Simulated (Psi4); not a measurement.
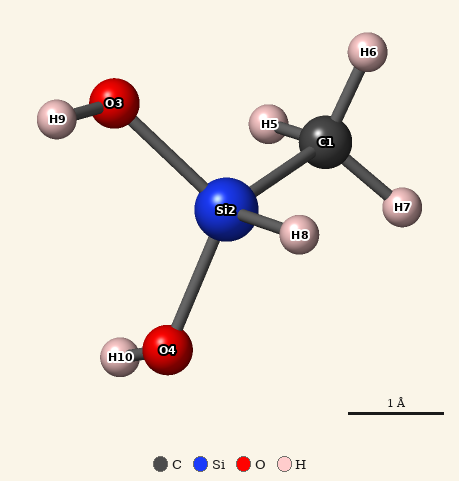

**Figure 1.** The structure (ball-and-stick view, seen at a tilt; atoms are numbered from 1 in the order of the input). Bond lengths as drawn: C–H 1.09 Å, C–Si 1.85 Å, H–O 0.96 Å, H–Si 1.48 Å and O–Si 1.65 Å.

# Run report: CH$_{6}$O$_{2}$Si, excited-state calculation

The run: excited-state calculation of CH$_{6}$O$_{2}$Si, SMILES C[SiH](O)O. Method and program: TDA (B3LYP)/aug-cc-pVDZ, RKS (Psi4 1.11).

The geometry comes from this level: PBE0-D4/def2-TZVP.

Log:
```
Psi4 1.11 release

   => Loading Basis Set <=

    Name: AUG-CC-PVDZ
    Role: ORBITAL
    Keyword: BASIS

         ---------------------------------------------------------
                                   SCF
                              RKS Reference
                        1 Threads,   1525 MiB Core
         ---------------------------------------------------------

  ==> Geometry <==

    Molecular point group: c1
    Full point group: C1

    Geometry (in Angstrom), charge = 0, multiplicity = 1:

       Center              X                  Y                   Z               Mass
    ------------   -----------------  -----------------  -----------------  -----------------
         C           -1.689490388233     0.448069749303    -0.197147359451    12.000000000000
         SI           0.121009611767     0.280269749303     0.156052640549    27.976926534650
         O            0.253909611767    -1.055730250697     1.110052640549    15.994914619570
         O            1.028509611767     0.158769749303    -1.212347359451    15.994914619570
         H           -2.077590388233    -0.449530250697    -0.686347359451     1.007825032230
         H           -2.249890388233     0.589369749303     0.730052640549     1.007825032230
         H           -1.880890388233     1.304069749303    -0.848147359451     1.007825032230
         H            0.692109611767     1.470169749303     0.833952640549     1.007825032230
         H            1.125009611767    -1.266630250697     1.449052640549     1.007825032230
         H            0.795609611767    -0.527330250697    -1.839647359451     1.007825032230

  Running in c1 symmetry.

  Rotational constants: A =      0.21928  B =      0.20007  C =      0.12221 [cm^-1]
  Rotational constants: A =   6573.89924  B =   5997.90954  C =   3663.74785 [MHz]
  Nuclear repulsion =  183.964371714482013

  Charge       = 0
  Multiplicity = 1
  Electrons    = 42
  Nalpha       = 21
  Nbeta        = 21

  ==> Algorithm <==

  SCF Algorithm Type is PK.
  DIIS enabled.
  MOM disabled.
  Fractional occupation disabled.
  Guess Type is SAD.
  Energy threshold   = 1.00e-06
  Density threshold  = 1.00e-06
  Integral threshold = 1.00e-12

  ==> Primary Basis <==

  Basis Set: AUG-CC-PVDZ
    Blend: AUG-CC-PVDZ
    Number of shells: 68
    Number of basis functions: 150
    Number of Cartesian functions: 158
    Spherical Harmonics?: true
    Max angular momentum: 2

  ==> DFT Potential <==

   => LibXC <=

    Version 7.1.2

   => Composite Functional: B3LYP <=

    B3LYP Hyb-GGA Exchange-Correlation Functional

    Deriv               =              1
    GGA                 =           TRUE
    Meta                =          FALSE

    Exchange Hybrid     =           TRUE
    MP2 Hybrid          =          FALSE

   => Exchange Functionals <=

    0.0800   Slater exchange
    0.7200         Becke 88

   => Exact (HF) Exchange <=

    0.2000               HF

   => Correlation Functionals <=

    0.1900   Vosko, Wilk & Nusair (VWN5_RPA)
    0.8100   Lee, Yang & Parr

   => LibXC Density Thresholds  <==

    XC_HYB_GGA_XC_B3LYP:  1.00E-15

   => Molecular Quadrature <=

    Radial Scheme          =       TREUTLER
    Pruning Scheme         =           NONE
    Nuclear Scheme         =       TREUTLER

    Blocking Scheme        =         OCTREE
    BS radius alpha        =              1
    Pruning alpha          =              1
    Radial Points          =             35
    Spherical Points       =            110
    Total Points           =          37554
    Total Blocks           =            357
    Max Points             =            255
    Max Functions          =            150
    Weights Tolerance      =       1.00E-15

  ==> Integral Setup <==

  Using integral reordering PK algorithm.
  Sizing the integral batches needed.
  Building batch lookup table.
   Calculation information:
      Number of atoms:                  10
      Number of AO shells:              68
      Number of primitives:            170
      Number of atomic orbitals:       158
      Number of basis functions:       150

      Integral cutoff                 1.00e-12
      Number of threads:                 1

	Batch   1 pq = [       0,   11325] index = [             0,64133475] size =     64133475
  Task number: 3
  Buffer size: 30375000
  Buffer per thread: 2
  We computed 2954842 shell quartets total.
  Whereas there are 2753031 unique shell quartets.
     7.33 percent of shell quartets recomputed by reordering.

  ==> DiskJK: Disk-Based J/K Matrices <==

    J tasked:                  Yes
    K tasked:                  Yes
    wK tasked:                  No
    Memory [MiB]:             1029
    Schwarz Cutoff:          1E-12

  Cached 50.1% of DFT collocation blocks in 0.075 [GiB].

  Minimum eigenvalue in the overlap matrix is 3.0857846134E-04.
  Reciprocal condition number of the overlap matrix is 2.7052986435E-05.
    Using symmetric orthogonalization.

  ==> Pre-Iterations <==

  SCF Guess: Superposition of Atomic Densities via on-the-fly atomic UHF (no occupation information).

   -------------------------
    Irrep   Nso     Nmo
   -------------------------
     A        150     150
   -------------------------
    Total     150     150
   -------------------------

  ==> Iterations <==

                        Total Energy        Delta E     RMS |[F,P]|

   @RKS iter SAD:  -481.07463328612323   -4.81075e+02   0.00000e+00
   @RKS iter   1:  -481.19080625554238   -1.16173e-01   7.97648e-03 DIIS/ADIIS
   @RKS iter   2:  -480.31683790589705    8.73968e-01   1.21265e-02 DIIS/ADIIS
   @RKS iter   3:  -481.77940793684070   -1.46257e+00   1.42927e-03 DIIS/ADIIS
   @RKS iter   4:  -481.79544398355074   -1.60360e-02   6.92667e-04 DIIS/ADIIS
   @RKS iter   5:  -481.80070416281148   -5.26018e-03   5.94723e-05 DIIS
   @RKS iter   6:  -481.80074604193908   -4.18791e-05   2.26759e-05 DIIS
   @RKS iter   7:  -481.80074937890612   -3.33697e-06   1.26368e-05 DIIS
   @RKS iter   8:  -481.80075074958324   -1.37068e-06   1.30469e-06 DIIS
   @RKS iter   9:  -481.80075076739263   -1.78094e-08   2.75721e-07 DIIS
  Energy and wave function converged.

  ==> Post-Iterations <==

   Electrons on quadrature grid:
      Ntotal   =   41.9996711289 ; deviation = -3.289e-04

    Orbital Energies [Eh]
    ---------------------

    Doubly Occupied:

       1A    -66.179713     2A    -19.149656     3A    -19.149582
       4A    -10.169242     5A     -5.319325     6A     -3.680038
       7A     -3.678275     8A     -3.676580     9A     -1.021924
      10A     -1.001909    11A     -0.707075    12A     -0.571072
      13A     -0.528941    14A     -0.429054    15A     -0.418598
      16A     -0.403178    17A     -0.388510    18A     -0.382977
      19A     -0.332823    20A     -0.326413    21A     -0.306472

    Virtual:

      22A     -0.019519    23A     -0.001985    24A      0.005088
      25A      0.018831    26A      0.033719    27A      0.041335
      28A      0.043642    29A      0.052846    30A      0.063702
      31A      0.067159    32A      0.087868    33A      0.094664
      34A      0.101435    35A      0.110915    36A      0.116400
      37A      0.125669    38A      0.132943    39A      0.140440
      40A      0.146724    41A      0.151003    42A      0.159636
      43A      0.160171    44A      0.176297    45A      0.184541
      46A      0.193305    47A      0.205178    48A      0.217680
      49A      0.248066    50A      0.266257    51A      0.274216
      52A      0.281061    53A      0.301585    54A      0.312523
      55A      0.320894    56A      0.325531    57A      0.338984
      58A      0.347673    59A      0.350888    60A      0.365634
      61A      0.374099    62A      0.399664    63A      0.415627
      64A      0.431907    65A      0.434395    66A      0.449361
      67A      0.460784    68A      0.468904    69A      0.477224
      70A      0.484980    71A      0.494303    72A      0.509503
      73A      0.527805    74A      0.540405    75A      0.560704
      76A      0.572615    77A      0.587809    78A      0.604163
      79A      0.617219    80A      0.626344    81A      0.641345
      82A      0.670194    83A      0.681922    84A      0.722908
      85A      0.730461    86A      0.766061    87A      0.801808
      88A      0.826367    89A      0.844048    90A      0.857338
      91A      0.892481    92A      0.924326    93A      0.932404
      94A      0.945289    95A      0.978354    96A      0.998946
      97A      1.030400    98A      1.045135    99A      1.059949
     100A      1.089323   101A      1.150061   102A      1.168083
     103A      1.187725   104A      1.238857   105A      1.265851
     106A      1.289084   107A      1.337082   108A      1.359001
     109A      1.413771   110A      1.446119   111A      1.502395
     112A      1.525964   113A      1.570759   114A      1.595246
     115A      1.636640   116A      1.747883   117A      1.790353
     118A      1.825947   119A      1.840442   120A      1.868617
     121A      1.892971   122A      1.895545   123A      1.927420
     124A      1.939114   125A      1.948464   126A      2.043950
     127A      2.077164   128A      2.121403   129A      2.155273
     130A      2.189612   131A      2.227648   132A      2.290049
     133A      2.314730   134A      2.416318   135A      2.494290
     136A      2.558958   137A      2.593765   138A      2.645949
     139A      2.722630   140A      2.792842   141A      3.266554
     142A      3.303779   143A      3.317805   144A      3.340631
     145A      3.363505   146A      3.379865   147A      3.391224
     148A      3.442343   149A      3.844955   150A      3.859378

    Final Occupation by Irrep:
              A
    DOCC [    21 ]
    NA   [    21 ]
    NB   [    21 ]

  @RKS Final Energy:  -481.80075076739263

   => Energetics <=

    Nuclear Repulsion Energy =            183.9643717144820130
    One-Electron Energy =               -1029.3682802435919257
    Two-Electron Energy =                 400.6677733921655431
    DFT Exchange-Correlation Energy =     -37.0646156304482517
    Empirical Dispersion Energy =           0.0000000000000000
    VV10 Nonlocal Energy =                  0.0000000000000000
    Total Energy =                       -481.8007507673926284

Computation Completed

Properties will be evaluated at   0.000000,   0.000000,   0.000000 [a0]

Properties computed using the SCF density matrix

 Multipole Moments:

 ------------------------------------------------------------------------------------
     Multipole            Electronic (a.u.)      Nuclear  (a.u.)        Total (a.u.)
 ------------------------------------------------------------------------------------

 L = 1.  Multiply by 2.5417464519 to convert [e a0] to [Debye]
 Dipole X            :          3.2824666           -3.3620048           -0.0795382
 Dipole Y            :         -1.3195969            1.0518773           -0.2677197
 Dipole Z            :          0.1957745           -0.3355948           -0.1398203
 Magnitude           :                                                    0.3123297

 ------------------------------------------------------------------------------------

	total time  =         18 seconds =       0.30 minutes

******************************************************************************************
**********                               WARNING                                **********
**********       The names of excited state variables changed between 1.5       **********
**********     and 1.6. For a quick solution, remove the symmetry specifier     **********
**********   from the variable name. For full details, see 'Notes on Psivars'   **********
**********                        in the documentation.                         **********
******************************************************************************************

         ---------------------------------------------------------
                         TDSCF excitation energies
         ---------------------------------------------------------

  ==> Options <==

     Residual threshold  : 1.0000e-04
     Initial guess       : denominators
     Reference           : RHF
     Solver type         : TDA (Davidson)

  ==> Requested Excitations <==

      4 singlet states with A symmetry

  ==> Seeking the lowest 4 singlet states with A symmetry

                         Generalized Davidson Solver

  ==> Options <==

    Max number of iterations        = 60
    Eigenvector tolerance           = 1.0000e-04
    Max number of expansion vectors = 800

  => Iterations <=
                           Max[D[value]]     Max[|R|]   # vectors
  DavidsonSolver iter   1:   2.83896e-01  3.99659e-02     16
  DavidsonSolver iter   2:   2.28475e-03  1.68977e-02     20
  DavidsonSolver iter   3:   6.09166e-04  4.18114e-03     24
  DavidsonSolver iter   4:   2.04420e-05  7.42809e-04     28
  DavidsonSolver iter   5:   1.11218e-06  2.41810e-04     32
  DavidsonSolver iter   6:   1.52606e-07  1.11733e-04     36
  DavidsonSolver iter   7:   2.29603e-08  3.57557e-05     37      Converged

******************************************************************************************
**********                               WARNING                                **********
**********  Length-gauge rotatory strengths are **NOT** gauge-origin invariant  **********
******************************************************************************************

                                    Excitation Energy         Total Energy        Oscillator Strength             Rotatory Strength
     #   Sym: GS->ES (Trans)        au              eV              au          au (length)    au (velocity)    au (length)    au (velocity)
    ---- -------------------- --------------- --------------- --------------- --------------- --------------- --------------- ---------------
     1        A->A (1 A)       0.25564         6.95641        -481.54511       0.0272          0.0220          0.0013         -0.0051
     2        A->A (1 A)       0.27182         7.39658        -481.52893       0.0325          0.0258          0.1302          0.1166
     3        A->A (1 A)       0.27314         7.43244        -481.52761       0.0270          0.0210         -0.0348         -0.0348
     4        A->A (1 A)       0.28174         7.66657        -481.51901       0.0178          0.0094         -0.0051         -0.0041

Contributing excitations
Only contributions with abs(coeff) > 1.00e-01 will be printed:

Excited State    1 (1 A):   0.25564 au   178.23 nm f = 0.0272
  Sums of squares: Xssq =  1.000000e+00
     19a  ->  23a    -0.107429 ( 1.154%)
     20a  ->  22a    -0.105217 ( 1.107%)
     21a  ->  22a    -0.975157 (95.093%)

Excited State    2 (1 A):   0.27182 au   167.62 nm f = 0.0325
  Sums of squares: Xssq =  1.000000e+00
     19a  ->  22a     0.447378 (20.015%)
     19a  ->  23a     0.114786 ( 1.318%)
     20a  ->  22a     0.259002 ( 6.708%)
     21a  ->  23a     0.822417 (67.637%)
     21a  ->  24a    -0.127819 ( 1.634%)

Excited State    3 (1 A):   0.27314 au   166.81 nm f = 0.0270
  Sums of squares: Xssq =  1.000000e+00
     19a  ->  22a     0.140795 ( 1.982%)
     20a  ->  22a    -0.931754 (86.817%)
     21a  ->  22a     0.118917 ( 1.414%)
     21a  ->  23a     0.227327 ( 5.168%)

Excited State    4 (1 A):   0.28174 au   161.72 nm f = 0.0178
  Sums of squares: Xssq =  1.000000e+00
     19a  ->  22a     0.694068 (48.173%)
     20a  ->  23a     0.148520 ( 2.206%)
     21a  ->  23a    -0.484649 (23.488%)
     21a  ->  24a    -0.471849 (22.264%)

******************************************************************************************
**********                               WARNING                                **********
**********       The names of excited state variables changed between 1.5       **********
**********     and 1.6. For a quick solution, remove the symmetry specifier     **********
**********   from the variable name. For full details, see 'Notes on Psivars'   **********
**********                        in the documentation.                         **********
******************************************************************************************

    Psi4 run time: 0:00:44.05
```

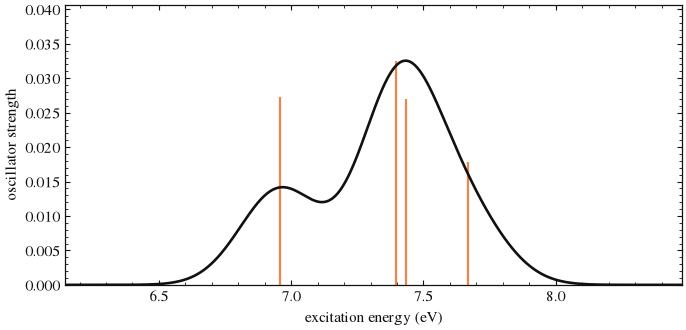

**Figure 2.** Computed excitations as sticks (degenerate states added up, dark ones marked on the axis), with a Gaussian envelope of 0.35 eV full width at half maximum, scaled to the tallest. Of the 4 states the lowest lies at 6.96 eV (f = 0.027); the strongest line is at 7.40 eV, or 168 nm (f = 0.033).

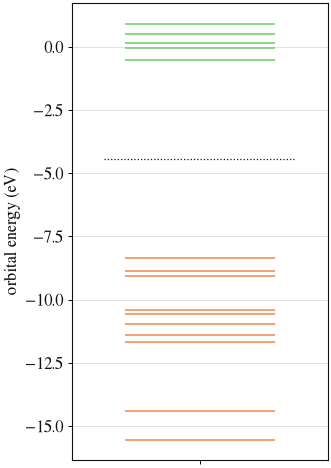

**Figure 3.** Orbital energies near the frontier; the dotted line parts filled from empty levels, and levels within 0.02 eV of each other stand side by side. Highest filled −8.34 eV, lowest empty −0.53 eV, 7.81 eV apart.

The run was set up as follows.

Input (ch6o2si.dat):
```python
memory 1600 mb

molecule {
  0 1
  C     -1.293000     0.347800    -0.146400
  Si     0.517500     0.180000     0.206800
  O      0.650400    -1.156000     1.160800
  O      1.425000     0.058500    -1.161600
  H     -1.681100    -0.549800    -0.635600
  H     -1.853400     0.489100     0.780800
  H     -1.484400     1.203800    -0.797400
  H      1.088600     1.369900     0.884700
  H      1.521500    -1.366900     1.499800
  H      1.192100    -0.627600    -1.788900
  units angstrom
  symmetry c1
}

set {
  basis                aug-cc-pVDZ
  reference            rks
  puream               true
  scf_type             pk
  dft_radial_points    35
  dft_spherical_points 110
  save_jk              true
}

from psi4.driver.procrouting.response.scf_response import tdscf_excitations
E, wfn = energy("b3lyp", return_wfn=True)
states = tdscf_excitations(wfn, states=4, tda=True)
```

Command:
```bash
psi4 -i ch6o2si.dat -o ch6o2si.out -n 1
```

Key numbers:

| quantity | value |
| --- | --- |
| outcome | converged |
| total energy | −481.800751 hartree |
| basis functions | 150 |
| HOMO | −8.34 eV |
| LUMO | −0.53 eV |
| dipole moment | 0.79 D |
| lowest excitation | 6.96 eV |
| hardware | 1 thread of Intel Xeon (Granite Rapids), 12 GiB of memory available, shared host |
| wall time | 45 s |
| peak memory | 1.3 GiB |
